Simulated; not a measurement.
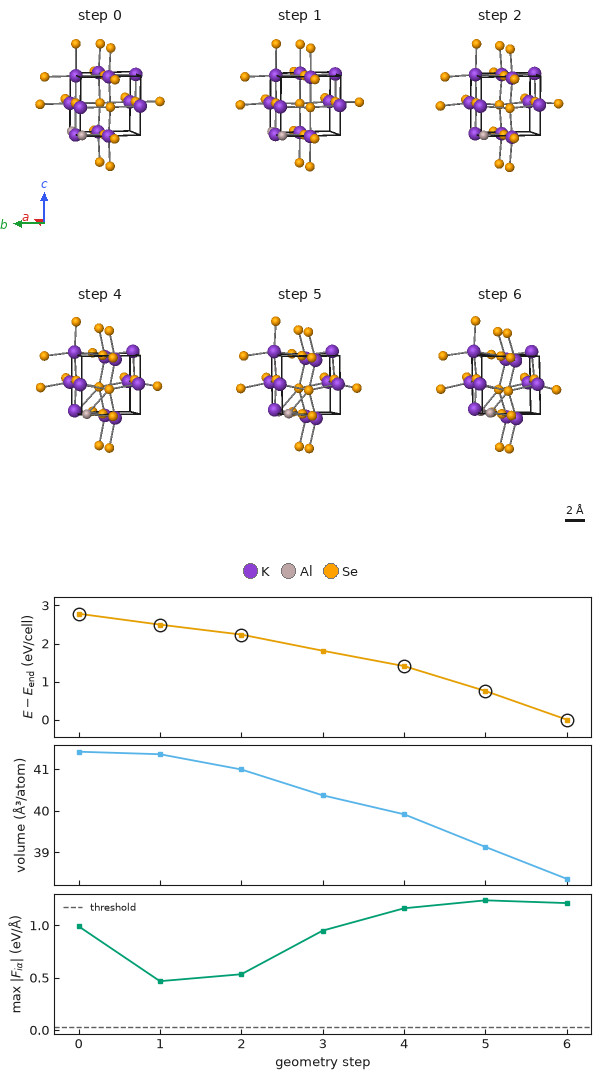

Frames of a relaxation of crystalline K₃AlSe₃ (a generated structure, set up in P1) (coarse preliminary run), marked on the history of the run. Style: ball-and-stick. Shown: the cell of the calculation, from a free direction.

Computed with DFT PBE, scalar-relativistic, plane waves, PAW. Set-up: plane-wave cutoff 420 eV; k-point mesh 4 × 4 × 4; occupations gaussian; smearing width 0.2 eV; no spin polarisation; cell and atoms relaxed; force threshold 0.025 eV/Å; at most 60 steps.

**What happens along the run?**

The run was cut off at its time limit before the relaxation converged, so the last structure is only a point on the way. After 6 geometry steps the energy has fallen by 2.783 eV per cell of the calculation. Largest force component: 0.99 eV/Å at the start, 1.2 eV/Å at the end. Pressure: 0.33 GPa at the start and −1.22 GPa at the end. The largest move relative to the cell is that of a K atom, 0.92 Å along [0 −3 −2]. By element the largest moves are K 0.92 Å, Al 0.75 Å, Se 0.63 Å. The drawn cell changes as follows: a 6.536 → 6.423 Å (−1.7 %), b 6.741 → 6.516 Å (−3.3 %), c 6.585 → 6.474 Å (−1.7 %), α 90.6° → 87.2°, β 91.9° → 97.0°, γ 89.9° → 91.1°; the volume changes by −7.4 %. Among the contacts that change: Al–Se 4.427 → 3.145 Å, Al–Se 4.448 → 3.232 Å, Al–Se 4.402 → 3.530 Å, K–Se 3.567 → 3.287 Å. Among the angles between lasting bonds that change: K–Se–K 174.6° → 140.1°, Se–K–Se 174.6° → 140.1°, K–Se–K 86.9° → 121.2°. The space group stays P1 (No. 1). From step 0 to 1: a K atom moves most (0.19 Å), volume −0.1 %, energy −0.287 eV per cell of the calculation. From step 1 to 2: a K atom moves most (0.20 Å), volume −0.9 %, energy −0.261 eV per cell of the calculation. From step 2 to 4: a K atom moves most (0.39 Å), volume −2.6 %, energy −0.828 eV per cell of the calculation. From step 4 to 5: the Al atom moves most (0.18 Å), volume −2.0 %, energy −0.654 eV per cell of the calculation. From step 5 to 6: the Al atom moves most (0.19 Å), volume −2.0 %, energy −0.753 eV per cell of the calculation.

```json
{"step": "0", "E − E(0), meV/atom": "0.00", "largest force component, eV/Å": "0.9920", "pressure, GPa": "0.33", "volume, Å³/atom": "41.419"}
{"step": "1", "E − E(0), meV/atom": "-41.01", "largest force component, eV/Å": "0.4674", "pressure, GPa": "-0.03", "volume, Å³/atom": "41.359"}
{"step": "2", "E − E(0), meV/atom": "-78.32", "largest force component, eV/Å": "0.5336", "pressure, GPa": "-0.29", "volume, Å³/atom": "40.993"}
{"step": "3", "E − E(0), meV/atom": "-138.97", "largest force component, eV/Å": "0.9505", "pressure, GPa": "-0.60", "volume, Å³/atom": "40.372"}
{"step": "4", "E − E(0), meV/atom": "-196.56", "largest force component, eV/Å": "1.1638", "pressure, GPa": "-0.92", "volume, Å³/atom": "39.916"}
{"step": "5", "E − E(0), meV/atom": "-290.04", "largest force component, eV/Å": "1.2398", "pressure, GPa": "-1.16", "volume, Å³/atom": "39.132"}
{"step": "6", "E − E(0), meV/atom": "-397.58", "largest force component, eV/Å": "1.2134", "pressure, GPa": "-1.22", "volume, Å³/atom": "38.365"}
```

The PBE cell relaxation behind this (7 atoms in its input) was stopped at its time limit after 6.7 min of wall time on one thread of Arm Neoverse V1, with a peak memory of 0.65 GiB. Launch command: `dft run input.yaml --threads 1 --pin off --max-ram 2048MiB --backend cpu --events-out ev --progress --plain --runs-dir out`. The host was shared, and the program was a development build.
